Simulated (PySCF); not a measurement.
# C3H7S (SMILES C[CH]SC) at 3 levels

We compute a comparison of 3 runs (UCCSD(T)/STO-3G, UCCSD(T)/3-21G, UCCSD(T)/6-31G*) of C3H7S. Input form: a Python script.

The results are computed with PySCF 2.14.0.

### Step 1. The structure to begin with

The species is C3H7S (11 atoms), meant as a doublet with charge 0. As SMILES, `C[CH]SC`. Geometry: relaxed at GFN2-xTB. This is one conformer, not always the lowest.

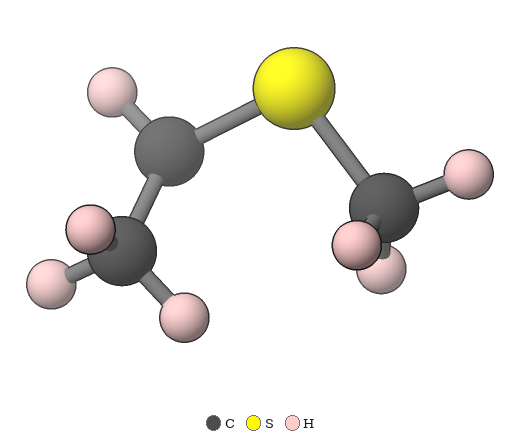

Viewed from a chosen angle; carbon dark grey, sulfur yellow, hydrogen pink.

### Step 2. The energy at UCCSD(T)/STO-3G (run 1)

Input file calc.py:

```python
from pyscf import gto, cc

mol = gto.M(
    atom='''
C     -2.059197     1.087065     1.474251
C      0.522585     0.336012     2.267898
S      2.345131    -1.803271     0.651011
C      1.683689    -1.056338    -2.646920
H     -2.673358     2.704028     2.588830
H     -3.433047    -0.438492     1.770617
H     -2.124543     1.605001    -0.516859
H      0.983376     0.366342     4.248388
H     -0.219473    -1.646802    -3.131862
H      1.930053     0.957657    -2.946763
H      3.044783    -2.111183    -3.758609
''',
    unit='bohr',
    spin=1,
    basis='sto-3g',
    max_memory=1860,
    verbose=3,
)

hf = mol.UHF()
hf.conv_tol = 1e-10
hf.kernel()
if not hf.converged:
    hf = hf.newton().run(hf.mo_coeff, hf.mo_occ)

mycc = cc.CCSD(hf, frozen=8)
mycc.kernel()
e_t = mycc.ccsd_t()
energy = mycc.e_tot + e_t
print('E(%s) = %.9f' % ('CCSD(T)', energy))
```

Run with:

```sh
OMP_NUM_THREADS=1 python calc.py
```

The program printed:

```text
converged SCF energy = -509.425075597786  <S^2> = 0.76394293  2S+1 = 2.0138947
E(UCCSD) = -509.6480628790609  E_corr = -0.2229872812753189
UCCSD(T) correction = -0.00164993457229602
E(CCSD(T)) = -509.649712814
```

It took 1.5 s on 1 thread of Arm Neoverse V2, shared host; peak memory 0.13 GiB.

### Step 3. The energy at UCCSD(T)/3-21G (run 2)

Input file mol.xyz:

```xyz
11

C     -1.089680     0.575250     0.780140
C      0.276540     0.177810     1.200120
S      1.240990    -0.954250     0.344500
C      0.890970    -0.558990    -1.400690
H     -1.414680     1.430910     1.369950
H     -1.816690    -0.232040     0.936970
H     -1.124260     0.849330    -0.273510
H      0.520380     0.193860     2.248150
H     -0.116140    -0.871450    -1.657310
H      1.021340     0.506770    -1.559360
H      1.611230    -1.117190    -1.988970
```

Input file input.py:

```python
from pyscf import gto, cc

molecule = gto.M(
    atom='mol.xyz',
    max_memory=1860,
    verbose=3,
    spin=1,
    basis='3-21g',
)

mf = molecule.UHF()
mf.conv_tol = 1e-10
mf.kernel()
if not mf.converged:
    mf = mf.newton().run(mf.mo_coeff, mf.mo_occ)

mycc = cc.CCSD(mf, frozen=8)
mycc.kernel()
e_t = mycc.ccsd_t()
e_tot = mycc.e_tot + e_t
print('E(%s) = %.9f' % ('CCSD(T)', e_tot))
```

Run with:

```sh
OMP_NUM_THREADS=1 python input.py
```

The program printed:

```text
converged SCF energy = -512.533383039621  <S^2> = 0.76413068  2S+1 = 2.0140811
E(UCCSD) = -512.894101785095  E_corr = -0.3607187454735862
UCCSD(T) correction = -0.00838985049986085
E(CCSD(T)) = -512.902491636
```

Run time: 18 s. Hardware: 1 thread of Arm Neoverse V2, shared host; peak memory 0.32 GiB.

### Step 4. The energy at UCCSD(T)/6-31G(d) (spherical functions) (run 3)

Input file calc.py:

```python
# C[CH]SC
from pyscf import gto, scf, cc

molecule = gto.Mole()
molecule.atom = '''
C       -1.089680       0.575250       0.780140
C        0.276540       0.177810       1.200120
S        1.240990      -0.954250       0.344500
C        0.890970      -0.558990      -1.400690
H       -1.414680       1.430910       1.369950
H       -1.816690      -0.232040       0.936970
H       -1.124260       0.849330      -0.273510
H        0.520380       0.193860       2.248150
H       -0.116140      -0.871450      -1.657310
H        1.021340       0.506770      -1.559360
H        1.611230      -1.117190      -1.988970
'''
molecule.spin = 1
molecule.max_memory = 1860
molecule.basis = '6-31g*'
molecule.verbose = 3
molecule.build()

mf = scf.UHF(molecule)
mf.conv_tol = 1e-10
mf.kernel()
if not mf.converged:
    mf = mf.newton().run(mf.mo_coeff, mf.mo_occ)

mycc = cc.CCSD(mf, frozen=8)
mycc.kernel()
e_t = mycc.ccsd_t()
e_final = mycc.e_tot + e_t
print('E(%s) = %.9f' % ('CCSD(T)', e_final))
```

Run with:

```sh
OMP_NUM_THREADS=1 python calc.py
```

The program printed:

```text
converged SCF energy = -515.141873018291  <S^2> = 0.76579918  2S+1 = 2.0157373
E(UCCSD) = -515.6875286672487  E_corr = -0.5456556489578199
UCCSD(T) correction = -0.0159850588108058
E(CCSD(T)) = -515.703513726
```

Run time: 83 s. Hardware: 1 thread of Arm Neoverse V2, shared host; peak memory 0.87 GiB.

### Step 5. Overview of the runs

| run | level | energy (Eh) | dipole moment (D) of the reference | HOMO energy (eV) | LUMO energy (eV) | wall time |
| --- | --- | --- | --- | --- | --- | --- |
| 1 | UCCSD(T)/STO-3G | -509.649713 | 0.88 | -5.69 | 8.70 | 1.5 s |
| 2 | UCCSD(T)/3-21G | -512.902492 | 1.87 | -7.97 | 3.98 | 18 s |
| 3 | UCCSD(T)/6-31G* (spherical functions) | -515.703514 | 1.66 | -7.86 | 3.87 | 83 s |

### Step 6. Outcome

```
                                                         quantity          value
                                              run 3: total energy  -515.70351 Eh
                      run 3: dipole moment (Hartree–Fock density)         1.66 D
run 3: HOMO energy (Hartree–Fock orbitals) (highest over α and β)       -7.86 eV
 run 3: LUMO energy (Hartree–Fock orbitals) (lowest over α and β)        3.87 eV
               run 3: correlation energy (8 core orbitals frozen)     -561.6 mEh
                                            run 3: (T) correction     -15.99 mEh
                         run 3: ⟨S²⟩ of the reference determinant          0.766
                                             run 3: T1 diagnostic          0.015
```

In run 1 the basis is minimal, so the values are rough. All runs together took 1.7 min, the longest 83 s.
